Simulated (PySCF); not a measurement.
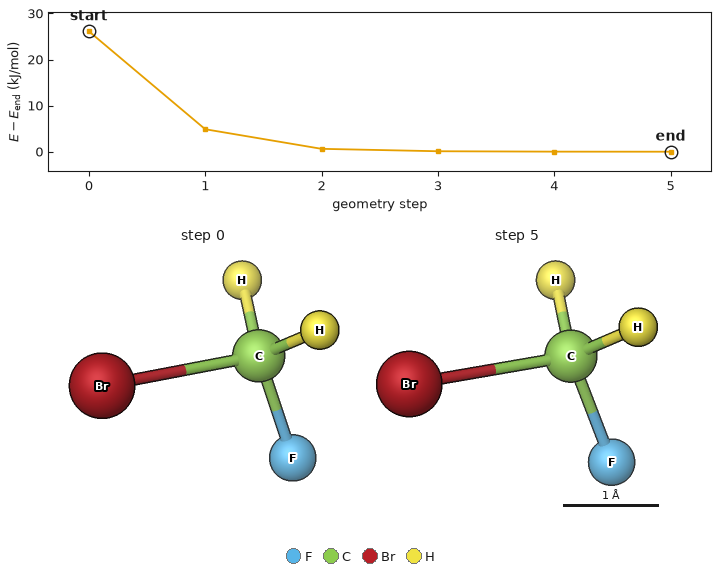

First and last geometry of a relaxation of CH₂BrF, with the history of the run. The picture is a ball-and-stick view, seen at a tilt.

The start comes from MMFF94s. Its atoms were then displaced at random by about 0.03 Å.

These are results of PySCF, PBE0-D3(BJ)/def2-SVP geometry optimisation, gas phase, not measurements. 

**Read the history and describe the run.**

It converged. Over 5 geometry steps the energy falls by 26.1 kJ/mol. The largest move after the best rigid fit is that of the F atom, 0.082 Å. By element the largest moves are F 0.082 Å, Br 0.075 Å, H 0.056 Å, C 0.021 Å. Among the contacts that change: C–F 1.262 → 1.342 Å, Br–C 1.892 → 1.937 Å, C–H 1.058 → 1.099 Å, C–H 1.112 → 1.099 Å. Bond angles that change, for instance: Br–C–H 103.1° → 106.6°, H–C–H 115.0° → 111.6°, F–C–Br 108.0° → 111.2°. The run took 8.6 s on 1 thread of Arm Neoverse V1, with other jobs on the host.
